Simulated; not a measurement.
# C$_{2}$H$_{7}$ClGe: what the fields show

Input

```
crystal:
  periodic: [false, false, false]
  atoms:
    - {symbol: Ge, position_ang: [-0.257257, -0.435681, 0.484773]}
    - {symbol: H, position_ang: [-0.311993, -0.528012, 2.022155]}
    - {symbol: C, position_ang: [1.564028, -0.532034, -0.182578]}
    - {symbol: H, position_ang: [1.561773, -0.500424, -1.281493]}
    - {symbol: H, position_ang: [2.041118, -1.466899, 0.143156]}
    - {symbol: H, position_ang: [2.150607, 0.318205, 0.197832]}
    - {symbol: C, position_ang: [-1.222560, 1.111259, -0.183628]}
    - {symbol: H, position_ang: [-2.265596, 1.090191, 0.161747]}
    - {symbol: H, position_ang: [-1.213968, 1.110302, -1.282952]}
    - {symbol: H, position_ang: [-0.747130, 2.036565, 0.176208]}
    - {symbol: Cl, position_ang: [-1.299034, -2.203473, -0.255199]}
basis:
  gaussian: {orbitals: def2-TZVP, initial_orbitals: start.molden}
hamiltonian: {xc: pbe0, dispersion: d4}
scf: {omitted_lower_state_checks: [starts]}
output: {orbitals: {seedname: orbitals}}
```

Command:

```sh
dft run in.yaml --threads 2 --pin off --events-out ev --progress --plain --max-ram 4352MiB
```

Geometry: PBE0-D4/def2-SVP.

Level of theory: RKS PBE0-D4/def2-TZVP.

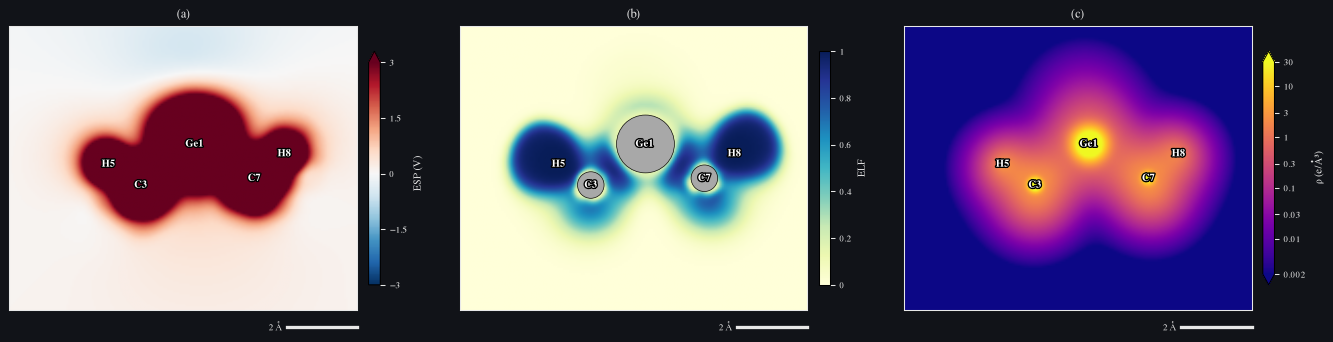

Figure 1. (a) electrostatic potential; (b) ELF; (c) electron density on the plane of atoms Ge1, C3 and H5. Grey discs cover the atomic cores in the ELF map.

Read the bonding off the picture.

Answer.
- Atoms in the plane: Ge, C and H.
- C–Ge (1.94 Å): ρ is about 0.9 e/Å³ halfway; the ELF peaks at about 0.90 between the atoms (a covalent bond).
- C–H (1.10 Å): ρ is about 2 e/Å³ halfway; the ELF climbs to about 1 towards the hydrogen, as it does in any bond to H: an ordinary covalent bond to hydrogen.
- In this plane, outside the dense part of the molecule, the potential is most negative (−0.5 V) near Cl11, which lies off the plane.

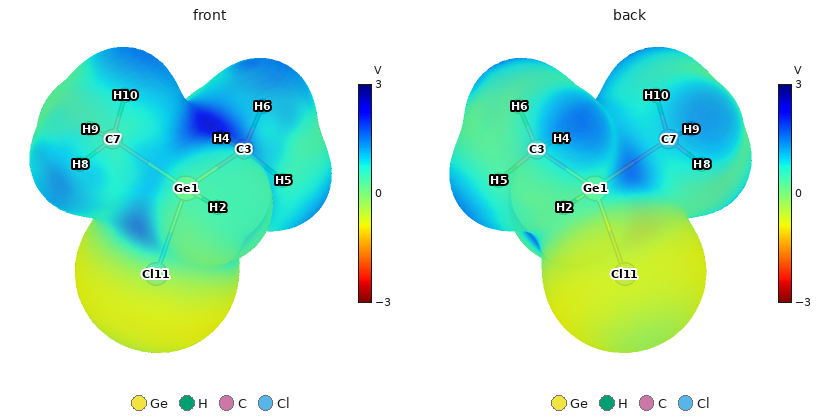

Figure 2. The molecular electrostatic potential painted on the density surface at 0.004 e/bohr³, seen from the front and from behind; the colour scale runs from red (negative) to blue (positive).

Where is the surface potential most negative and most positive?

Answer. The most negative region (about −0.9 V) lies over Cl11, the most positive (about +2.4 V) over Ge1.

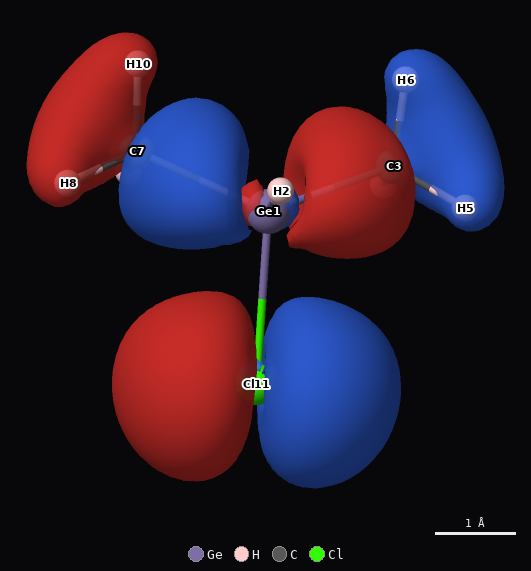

Figure 3. The HOMO at ±0.08 Å⁻³ᐟ² (red and blue are the two phases), seen at a tilt.

What is the character of this orbital?

Answer. It lies mainly on Cl11 (about 55 %), Ge1 (about 10 %), C7 (about 10 %) and C3 (about 10 %). Its energy is −8.28 eV.

The PBE0-D4/def2-TZVP single point behind this (11 atoms in its input) took 4.6 s (wall time) on 2 threads of Arm Neoverse V1. The host was shared, and the program was a development build.
